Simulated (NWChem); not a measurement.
## Energy and gradient calculation of AlO

System: AlO (oxoaluminum), multiplicity 2.
Method: SVWN5/def2-SVPD, UKS (NWChem 7.3.0).

The geometry comes from this level: PBE0-D4/def2-TZVP.

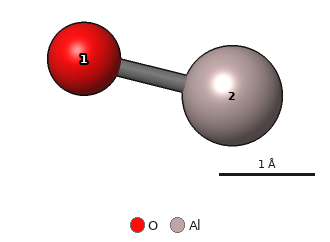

The input geometry (ball-and-stick view, seen at an oblique angle; atoms are numbered from 1 in the order of the input). Sticks mark near contacts.

## Input
```
START alo
TITLE "AlO SVWN5"
memory 2200 mb
GEOMETRY units angstroms noautosym nocenter noautoz
load format xyz alo.xyz
END
BASIS spherical bse
* library def2-SVPD
END
DFT
xc slater vwn_5
mult 2
grid fine
convergence energy 1e-08
maxiter 100
mulliken
print low
END
TASK dft gradient
```

## File alo.xyz
```
2
AlO SVWN5
O      0.000000     0.000000    -0.024920
Al     0.000000     0.000000     1.594970
```

Launched with:
```bash
nwchem alo.nw > alo.out
```

## What the program printed
```
Northwest Computational Chemistry Package (NWChem) 7.3.0
             --------------------------------------------------------

           Job information
           ---------------

    nwchem branch   = 7.3.0
    use scalapack   = T
    input           = alo.nw
    prefix          = alo.
    data base       = ./alo.db
    status          = startup
    nproc           =        1

           Memory information
           ------------------

    heap     =     72089598 doubles =      550.0 Mbytes
    stack    =     72089595 doubles =      550.0 Mbytes
    global   =    144179200 doubles =     1100.0 Mbytes (distinct from heap & stack)
    total    =    288358393 doubles =     2200.0 Mbytes
    verify   = yes
    hardfail = no

           Directory information
           ---------------------

  0 permanent = .
  0 scratch   = .

                                NWChem Input Module
                                -------------------

                                     AlO SVWN5
                                     ---------

 Scaling coordinates for geometry "geometry" by  1.889725989
 (inverse scale =  0.529177249)

                             Geometry "geometry" -> ""
                             -------------------------

 Output coordinates in angstroms (scale by  1.889725989 to convert to a.u.)

  No.       Tag          Charge          X              Y              Z
 ---- ---------------- ---------- -------------- -------------- --------------
    1 O                    8.0000     0.00000000     0.00000000    -0.02492000
    2 Al                  13.0000     0.00000000     0.00000000     1.59497000

      Atomic Mass
      -----------

      O                 15.994910
      Al                26.981540

 Effective nuclear repulsion energy (a.u.)      33.9741796640

            Nuclear Dipole moment (a.u.)
            ----------------------------
        X                 Y               Z
 ---------------- ---------------- ----------------
     0.0000000000     0.0000000000    38.8059956070

            XYZ format geometry
            -------------------
     2
 geometry
 O                     0.00000000     0.00000000    -0.02492000
 Al                    0.00000000     0.00000000     1.59497000

 ==============================================================================
                                internuclear distances
 ------------------------------------------------------------------------------
       center one      |      center two      | atomic units |  angstroms
 ------------------------------------------------------------------------------
    2 Al               |   1 O                |     3.06115  |     1.61989
 ------------------------------------------------------------------------------
                         number of included internuclear distances:          1
 ==============================================================================

 Summary of "ao basis" -> "" (spherical)
 ------------------------------------------------------------------------------
       Tag                 Description            Shells   Functions and Types
 ---------------- ------------------------------  ------  ---------------------
 *                         def2-SVPD                  on all atoms

                                 NWChem DFT Module
                                 -----------------

                                     AlO SVWN5

                      Basis "ao basis" -> "ao basis" (spherical)
                      -----
  [basis functions not shown]

 Summary of "ao basis" -> "ao basis" (spherical)
 ------------------------------------------------------------------------------
       Tag                 Description            Shells   Functions and Types
 ---------------- ------------------------------  ------  ---------------------
 O                         def2-SVPD                 9       23   4s3p2d
 Al                        def2-SVPD                10       24   5s3p2d

  Caching 1-el integrals
   Time after variat. SCF:      0.3

     ---------------------------------------------
      Total Density - Mulliken Population Analysis
     ---------------------------------------------

    Atom       Charge   Shell Charges
 -----------   ------   -------------------------------------------------------
    1 O    8     9.45   1.99  1.17  0.74  0.00  3.24  2.15  0.15  0.00  0.01
    2 Al  13    11.55   2.00  1.99  0.77  0.35  0.04  5.93  0.28  0.09  0.09 -0.00

     --------------------------------------------
      Spin Density - Mulliken Population Analysis
     --------------------------------------------

    Atom       Charge   Shell Charges
 -----------   ------   -------------------------------------------------------
    1 O    8     0.15   0.00  0.01 -0.01  0.03  0.10  0.03 -0.01 -0.00  0.00
    2 Al  13     0.85   0.00  0.00  0.38  0.32  0.02  0.00  0.07  0.05  0.01  0.00
   Time prior to 1st pass:      0.3

           Memory utilization after 1st SCF pass:
           Heap Space remaining (MW):       37.86            37856902
          Stack Space remaining (MW):       72.09            72089068

   convergence    iter        energy       DeltaE   RMS-Dens  Diis-err    time
 ---------------- ----- ----------------- --------- --------- ---------  ------
 d= 0,ls=0.0,diis     1   -315.6592606401 -3.50D+02  1.26D-01  4.06D-01     0.8
                                                     3.73D-02  4.13D-01
 d= 0,ls=0.0,diis     2   -308.7602942576  6.90D+00  1.24D-01  5.62D+00     1.2
                                                     3.71D-02  4.80D+00
 d= 0,ls=0.0,diis     3   -315.8618388374 -7.10D+00  8.22D-03  5.33D-02     1.7
                                                     6.24D-03  5.72D-02
 d= 0,ls=0.0,diis     4   -315.9015301329 -3.97D-02  1.61D-03  3.02D-03     2.0
                                                     1.23D-03  2.12D-03
 d= 0,ls=0.0,diis     5   -315.9015270160  3.12D-06  4.75D-04  3.19D-03     2.5
                                                     2.80D-04  2.66D-03
  Resetting Diis
 d= 0,ls=0.0,diis     6   -315.9023647253 -8.38D-04  3.99D-04  1.44D-03     2.9
                                                     1.16D-04  1.20D-03
 d= 0,ls=0.0,diis     7   -315.9028406197 -4.76D-04  1.59D-03  4.35D-04     3.3
                                                     2.10D-03  3.93D-04
 d= 0,ls=0.0,diis     8   -315.8965366153  6.30D-03  1.16D-03  1.31D-02     3.6
                                                     1.66D-03  1.37D-02
 d= 0,ls=0.0,diis     9   -315.9030519902 -6.52D-03  1.14D-04  2.08D-05     4.0
                                                     1.42D-04  2.74D-05
 d= 0,ls=0.0,diis    10   -315.9030676799 -1.57D-05  2.73D-05  1.18D-06     4.3
                                                     1.25D-05  5.89D-07
 d= 0,ls=0.0,diis    11   -315.9030682486 -5.69D-07  8.42D-06  4.74D-08     4.7
                                                     4.04D-06  2.04D-08
 d= 0,ls=0.0,diis    12   -315.9030682693 -2.07D-08  8.58D-07  5.43D-09     5.2
                                                     2.07D-06  7.23D-09
 d= 0,ls=0.0,diis    13   -315.9030682730 -3.70D-09  1.46D-07  2.34D-11     5.6
                                                     6.94D-08  2.11D-11

         Total DFT energy =     -315.903068273039
      One electron energy =     -508.172977711777
           Coulomb energy =      183.849895136011
    Exchange-Corr. energy =      -25.554165361305
 Nuclear repulsion energy =       33.974179664032

 Numeric. integr. density =       21.000000014584

     Total iterative time =      5.3s

     ---------------------------------------------
      Total Density - Mulliken Population Analysis
     ---------------------------------------------

    Atom       Charge   Shell Charges
 -----------   ------   -------------------------------------------------------
    1 O    8     8.68   1.99  1.11  0.73  0.13  2.73  1.72  0.25  0.00  0.02
    2 Al  13    12.32   2.00  1.98  1.15  0.07  0.07  5.91  0.67  0.34  0.13  0.00

     --------------------------------------------
      Spin Density - Mulliken Population Analysis
     --------------------------------------------

    Atom       Charge   Shell Charges
 -----------   ------   -------------------------------------------------------
    1 O    8     0.44  -0.00  0.01 -0.00  0.13  0.25  0.07 -0.00  0.00  0.00
    2 Al  13     0.56   0.00  0.00  0.19 -0.00  0.01  0.00  0.19  0.16  0.00 -0.00

     -------------------------------------------
      Total Density - Lowdin Population Analysis
     -------------------------------------------

    Atom       Charge   Shell Charges
 -----------   ------   -------------------------------------------------------
    1 O    8     8.79   1.97  0.95  0.63  0.16  2.57  1.85  0.53  0.00  0.12
    2 Al  13    12.21   2.00  1.92  0.59  0.29  0.16  5.78  0.75  0.42  0.22  0.08

     ------------------------------------------
      Spin Density - Lowdin Population Analysis
     ------------------------------------------

    Atom       Charge   Shell Charges
 -----------   ------   -------------------------------------------------------
    1 O    8     0.36   0.00  0.00  0.00  0.03  0.24  0.07  0.00  0.00  0.01
    2 Al  13     0.64   0.00  0.02  0.12  0.13  0.08  0.01  0.20  0.08  0.00  0.00

     --------------------------
     Expectation value of S2:
     --------------------------
      <S2> =      0.7521 (Exact =     0.7500)

                         DFT ENERGY GRADIENTS

    atom               coordinates                        gradient
                 x          y          z           x          y          z
   1 O       0.000000   0.000000  -0.047092    0.000000  -0.000000   0.012059
   2 Al      0.000000   0.000000   3.014056   -0.000000   0.000000  -0.012059

 Task  times  cpu:        7.6s     wall:        7.6s
 Total times  cpu:        7.7s     wall:        7.7s
```

## Summary

| quantity | value |
| --- | --- |
| outcome | converged |
| total energy | −315.903068 hartree |
| largest force | 0.620 eV/Å |
| ⟨S²⟩ | 0.752 |
| hardware | 1 thread of AMD EPYC 7571, 12 GiB of memory available, shared host |
| wall time | 8.7 s |
| peak memory | 0.11 GiB |
